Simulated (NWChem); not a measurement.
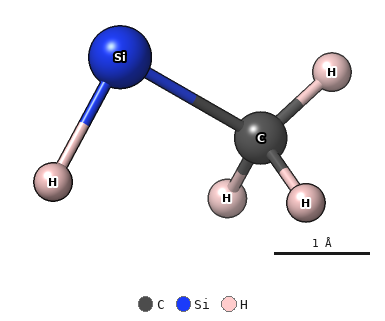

Fig. 1: The structure as given in the input (ball-and-stick view, seen at a tilt).

CH4Si: property calculation (part 1 of 3)

The run: property calculation of CH4Si, SMILES C[SiH]. Method and program: N12-SX/3-21G, RKS (NWChem 7.3.0).

The geometry comes from this level: PBE0-D4/def2-TZVP.

**Output**
```
Northwest Computational Chemistry Package (NWChem) 7.3.0
             --------------------------------------------------------

           Job information
           ---------------

    nwchem branch   = 7.3.0
    use scalapack   = T
    input           = sp.nw
    prefix          = sp.
    data base       = ./sp.db
    status          = startup
    nproc           =        1

           Memory information
           ------------------

    heap     =     72089596 doubles =      550.0 Mbytes
    stack    =     72089601 doubles =      550.0 Mbytes
    global   =    144179200 doubles =     1100.0 Mbytes (distinct from heap & stack)
    total    =    288358397 doubles =     2200.0 Mbytes
    verify   = yes
    hardfail = no

           Directory information
           ---------------------

  0 permanent = .
  0 scratch   = .

                                NWChem Input Module
                                -------------------

                                 CH4Si properties
                                 ----------------

 Scaling coordinates for geometry "geometry" by  1.889725989
 (inverse scale =  0.529177249)

                             Geometry "geometry" -> ""
                             -------------------------

 Output coordinates in angstroms (scale by  1.889725989 to convert to a.u.)

  No.       Tag          Charge          X              Y              Z
 ---- ---------------- ---------- -------------- -------------- --------------
    1 C                    6.0000     0.00000000     0.00000000     0.00000000
    2 Si                  14.0000     0.00000000     0.00000000     1.89238400
    3 H                    1.0000     1.03332953     0.00000000    -0.36996275
    4 H                    1.0000    -0.53550952     0.84211488    -0.43997817
    5 H                    1.0000    -0.44241525    -0.93539152    -0.36666819
    6 H                    1.0000     0.82385844    -1.28538814     2.00456822

      Atomic Mass
      -----------

      C                 12.000000
      Si                27.976930
      H                  1.007825

 Effective nuclear repulsion energy (a.u.)      48.6036985764

            Nuclear Dipole moment (a.u.)
            ----------------------------
        X                 Y               Z
 ---------------- ---------------- ----------------
     1.6615665188    -2.6052986661    51.6298370073

                                Z-matrix (user)
                                --------

 Units are Angstrom for bonds and degrees for angles

      Type          Name      I     J     K     L     M      Value
      ----------- --------  ----- ----- ----- ----- ----- ----------
    1 Stretch                  2     1                       1.89238
    2 Stretch                  3     1                       1.09756
    3 Bend                     3     1     2               109.69888
    4 Stretch                  4     1                       1.09065
    5 Bend                     4     1     3               109.04356
    6 Torsion                  4     1     3     2         125.23136
    7 Stretch                  5     1                       1.09779
    8 Bend                     5     1     4               108.98290
    9 Torsion                  5     1     4     3        -114.66165
   10 Stretch                  6     2                       1.53087
   11 Bend                     6     2     1                94.20249
   12 Torsion                  6     2     1     4        -179.79521

            XYZ format geometry
            -------------------
     6
 geometry
 C                     0.00000000     0.00000000     0.00000000
 Si                    0.00000000     0.00000000     1.89238400
 H                     1.03332953     0.00000000    -0.36996275
 H                    -0.53550952     0.84211488    -0.43997817
 H                    -0.44241525    -0.93539152    -0.36666819
 H                     0.82385844    -1.28538814     2.00456822

 ==============================================================================
                                internuclear distances
 ------------------------------------------------------------------------------
       center one      |      center two      | atomic units |  angstroms
 ------------------------------------------------------------------------------
    2 Si               |   1 C                |     3.57609  |     1.89238
    3 H                |   1 C                |     2.07409  |     1.09756
    4 H                |   1 C                |     2.06102  |     1.09065
    5 H                |   1 C                |     2.07451  |     1.09779
    6 H                |   2 Si               |     2.89292  |     1.53087
 ------------------------------------------------------------------------------
                         number of included internuclear distances:          5
 ==============================================================================

 ==============================================================================
                                 internuclear angles
 ------------------------------------------------------------------------------
        center 1       |       center 2       |       center 3       |  degrees
 ------------------------------------------------------------------------------
    2 Si               |   1 C                |   3 H                |   109.70
    2 Si               |   1 C                |   4 H                |   113.79
    2 Si               |   1 C                |   5 H                |   109.51
    3 H                |   1 C                |   4 H                |   109.04
    3 H                |   1 C                |   5 H                |   105.48
    4 H                |   1 C                |   5 H                |   108.98
    1 C                |   2 Si               |   6 H                |    94.20
 ------------------------------------------------------------------------------
                            number of included internuclear angles:          7
 ==============================================================================

                      Basis "ao basis" -> "" (cartesian)
                      -----
  [basis functions not shown]

 Summary of "ao basis" -> "" (cartesian)
 ------------------------------------------------------------------------------
       Tag                 Description            Shells   Functions and Types
 ---------------- ------------------------------  ------  ---------------------
 C                           3-21G                   5        9   3s2p
 Si                          3-21G                   7       13   4s3p
 H                           3-21G                   2        2   2s

                              NWChem Property Module
                              ----------------------

                                 CH4Si properties

  itol2e modified to match energy
  convergence criterion.

                                 NWChem DFT Module
                                 -----------------

                                 CH4Si properties

 Summary of "ao basis" -> "ao basis" (cartesian)
 ------------------------------------------------------------------------------
       Tag                 Description            Shells   Functions and Types
 ---------------- ------------------------------  ------  ---------------------
 C                           3-21G                   5        9   3s2p
 Si                          3-21G                   7       13   4s3p
 H                           3-21G                   2        2   2s

  int_init: cando_txs set to always be  F
  Caching 1-el integrals
  tol_rho modified to match energy
  convergence criterion.

            General Information
            -------------------
          SCF calculation type: DFT
          Wavefunction type:  closed shell.
          No. of atoms     :     6
          No. of electrons :    24
           Alpha electrons :    12
            Beta electrons :    12
          Charge           :     0
          Spin multiplicity:     1
          Use of symmetry is: off; symmetry adaption is: off
          Maximum number of iterations:  50
          This is a Direct SCF calculation.
          AO basis - number of functions:    30
                     number of shells:    20
          Convergence on energy requested:  1.00D-10
          Convergence on density requested:  1.00D-05
          Convergence on gradient requested:  5.00D-04

              XC Information
              --------------
                       N12-SX Method XC Functional
                     Hartree-Fock (Exact) Exchange  0.250
                        N12-SX Exchange Functional  1.000
                      N12-SX Correlation Potential  1.000

           Range-Separation Parameters
           ---------------------------
           Alpha           :  0.00
           Beta            :  1.00
           Gamma           :  0.11
           Short-Range HF  :     T

             Grid Information
             ----------------
          Grid used for XC integration:  fine
          Radial quadrature: Mura-Knowles
          Angular quadrature: Lebedev.
          Tag              B.-S. Rad. Rad. Pts. Rad. Cut. Ang. Pts.
          ---              ---------- --------- --------- ---------
          C                   0.70       70           8.0       590
          Si                  1.10      123           8.0       770
          H                   0.35       60           9.0       590
          Grid pruning is: on
          Number of quadrature shells:   433
          Spatial weights used:  Erf1

          Convergence Information
          -----------------------
          Convergence aids based upon iterative change in
          total energy or number of iterations.
          Levelshifting, if invoked, occurs when the
          HOMO/LUMO gap drops below (HL_TOL):  1.00D-02
          DIIS, if invoked, will attempt to extrapolate
          using up to (NFOCK): 10 stored Fock matrices.

                    Damping( 0%)  Levelshifting(0.5)       DIIS
                  --------------- ------------------- ---------------
          dE  on:    start            ASAP                start
          dE off:    2 iters         50 iters            50 iters

      Screening Tolerance Information
      -------------------------------
          Density screening/tol_rho:  1.00D-13
          AO Gaussian exp screening on grid/accAOfunc:  23
          CD Gaussian exp screening on grid/accCDfunc:  20
          XC Gaussian exp screening on grid/accXCfunc:  20
          Schwarz screening/accCoul:  1.00D-11

      Superposition of Atomic Density Guess
      -------------------------------------

 Sum of atomic energies:        -326.78177462

      Non-variational initial energy
      ------------------------------

 Total energy =    -327.472234
 1-e energy   =    -547.364248
 2-e energy   =     171.288315
 HOMO         =      -0.212712
 LUMO         =      -0.066079

   Time after variat. SCF:      0.1

     ---------------------------------------------
      Total Density - Mulliken Population Analysis
     ---------------------------------------------

    Atom       Charge   Shell Charges
 -----------   ------   -------------------------------------------------------
    1 C    6     7.25   1.99  0.40  1.64  1.20  2.02
    2 Si  14    13.36   2.00  1.98  5.86  0.81  1.00  0.98  0.72
    3 H    1     0.71   0.40  0.32
    4 H    1     0.74   0.42  0.32
    5 H    1     0.71   0.40  0.32
    6 H    1     1.22   0.42  0.80
   Time prior to 1st pass:      0.1

 Grid_pts file          = ./sp.gridpts.0
 Record size in doubles =  12289        No. of grid_pts per rec  =   3070
 Max. records in memory =    121        Max. recs in file   = *********

           Memory utilization after 1st SCF pass:
           Heap Space remaining (MW):       37.05            37047556
          Stack Space remaining (MW):       72.09            72089252

   convergence    iter        energy       DeltaE   RMS-Dens  Diis-err    time
 ---------------- ----- ----------------- --------- --------- ---------  ------
 d= 0,ls=0.0,diis     1   -328.0755461371 -3.77D+02  1.37D-02  1.81D-01     1.2
 d= 0,ls=0.0,diis     2   -328.0919891272 -1.64D-02  7.93D-03  1.43D-02     2.1
 d= 0,ls=0.0,diis     3   -328.0925521335 -5.63D-04  3.20D-03  1.29D-02     3.2
 d= 0,ls=0.0,diis     4   -328.0943793929 -1.83D-03  5.04D-04  1.12D-04     4.3
 d= 0,ls=0.0,diis     5   -328.0944000778 -2.07D-05  9.68D-05  2.02D-06     5.2
 d= 0,ls=0.0,diis     6   -328.0944004795 -4.02D-07  2.35D-05  9.55D-08     6.1
 d= 0,ls=0.0,diis     7   -328.0944005076 -2.82D-08  1.47D-06  4.33D-10     7.1
 d= 0,ls=0.0,diis     8   -328.0944005078 -1.18D-10  1.85D-07  1.31D-11     7.9
 d= 0,ls=0.0,diis     9   -328.0944005078 -2.73D-12  1.41D-08  5.55D-14     8.8

         Total DFT energy =     -328.094400507754
      One electron energy =     -548.926388263137
           Coulomb energy =      199.847514759261
    Exchange-Corr. energy =      -27.619225580294
 Nuclear repulsion energy =       48.603698576415

 Numeric. integr. density =       23.999999426146

     Total iterative time =      8.7s

                       DFT Final Molecular Orbital Analysis
                       ------------------------------------

 Vector    1  Occ=2.000000D+00  E=-6.588992D+01
              MO Center=  2.5D-06, -3.8D-06,  1.9D+00, r^2= 4.8D-03
   Bfn.  Coefficient  Atom+Function         Bfn.  Coefficient  Atom+Function
  ----- ------------  ---------------      ----- ------------  ---------------
    10      0.987219  2 Si s                 11      0.048350  2 Si s

 Vector    2  Occ=2.000000D+00  E=-1.014715D+01
              MO Center=  1.6D-05, -2.6D-05, -1.1D-05, r^2= 2.8D-02
   Bfn.  Coefficient  Atom+Function         Bfn.  Coefficient  Atom+Function
  ----- ------------  ---------------      ----- ------------  ---------------
     1      0.985618  1 C  s                  2      0.110331  1 C  s
     6     -0.075930  1 C  s

 Vector    3  Occ=2.000000D+00  E=-5.182626D+00
              MO Center=  2.0D-03, -3.1D-03,  1.9D+00, r^2= 1.1D-01
   Bfn.  Coefficient  Atom+Function         Bfn.  Coefficient  Atom+Function
  ----- ------------  ---------------      ----- ------------  ---------------
    11      0.996831  2 Si s                 10     -0.289908  2 Si s
    15      0.134928  2 Si s                 19     -0.053194  2 Si s
```

Cost: the NWChem run behind this (6 atoms in its input) needed 9.6 s on one thread of Intel Xeon Platinum 8259CL (Skylake/Cascade Lake). Command: `nwchem sp.nw > sp.out`. The host was shared with other jobs, which can slow a run.
